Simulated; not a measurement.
## PbO (model cell, started as NiAs type), mode at Γ of 187.1i cm⁻¹, pattern of space group no. 186: energy from the parent against largest atomic shift, fitted and tested on a withheld row

System: PbO (model cell, started as NiAs type), mode at Γ of 187.1i cm⁻¹, pattern of space group no. 186, 2 Pb and 2 O in the cell. Cell as run: a = 3.544, b = 3.544, c = 6.426 Å, angles 90.0, 90.0, 120.0°, 4 atoms. From the study “What PbO (model cell, started as NiAs type) distorts into”.

Method: DFT PBEsol, scalar-relativistic, plane waves, PAW. Settings shared by all rows: cutoff 420 eV. Each path keeps the symmetry of its pattern, so a lower phase may lie along a pattern not tried. Spin-orbit coupling is left out, which can matter for the heavy elements here. The starting cell was built on a prototype and not taken from a measurement, so the phase need not exist.

Results; the value marked ? is withheld:

| largest atomic shift (Å) | energy from the parent (meV/atom) |
| --- | --- |
| 0 | 0.00 |
| 0.04 | -0.89 |
| 0.08 | -3.44 |
| 0.14 | ? |
| 0.22 | -21.40 |
| 0.32 | -35.25 |
| 0.45 | -39.13 |
| 0.6 | -3.98 |

Q: Fit the rows given and predict the energy from the parent at largest atomic shift = 0.14 Å.

**Law.** Measured from the parent, where it is zero, the energy is expanded in even powers of the amplitude, as for a mode whose two signs are alike. In symbols, E = c2 u² + c4 u⁴ + c6 u⁶, with energy from the parent in meV/atom.

**Fit.** Least squares on 6 rows gives c2 = -531.078, c4 = 1958.45 and c6 = -1427.73.

| largest atomic shift (Å) | computed | fit | computed − fit |
| --- | --- | --- | --- |
| 0.04 | -0.89 | -0.845 | -0.045 |
| 0.08 | -3.44 | -3.319 | -0.121 |
| 0.22 | -21.40 | -21.278 | -0.122 |
| 0.32 | -35.25 | -35.380 | 0.130 |
| 0.45 | -39.13 | -39.090 | -0.040 |
| 0.6 | -3.98 | -3.985 | 0.005 |

The quadratic term is negative, so the parent is unstable along this mode; the fit's minimum lies at u = 0.407 Å, 40.7 meV/atom down.

**Prediction.** At largest atomic shift = 0.14 Å the law predicts -9.668 meV/atom. The computed value is -9.84 meV/atom, 0.172 below the prediction (1.8 % of it). The row lies between fitted rows, so this is an interpolation. The miss is 1.9 times the rms residual of the fit, 0.091.

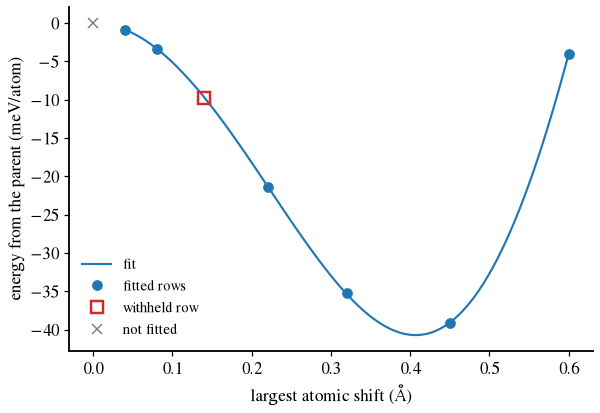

The rows, the fitted law and the withheld row.

Wall times in the study that this comes from, which may hold more runs than are used here (PBEsol, PbO, 4 atoms, cutoff 420 eV), all on 4 threads of Arm Neoverse V1, shared host:

| run | k-mesh | q-mesh | runs | wall time |
| --- | --- | --- | --- | --- |
| SCF | 6×6×4 | – | 1 | 1.2 s |
| cell relaxation | 6×6×4 | – | 1 | 4.9 s |
| cell relaxation | 12×12×6 | – | 2 | 8.2 to 9.1 s each |
| DFPT phonons | 12×12×6 | – | 1 | 52 s |
| DFPT phonons | 12×12×6 | 3×3×1 | 1 | 5.3 min |
| SCF | 12×12×6 | – | 8 | 1.8 to 4.2 s each |

[Hosts, paths, dates, database ids (printed as entryN), source tags and the programs' standing remarks are cut or masked in the printed files.]
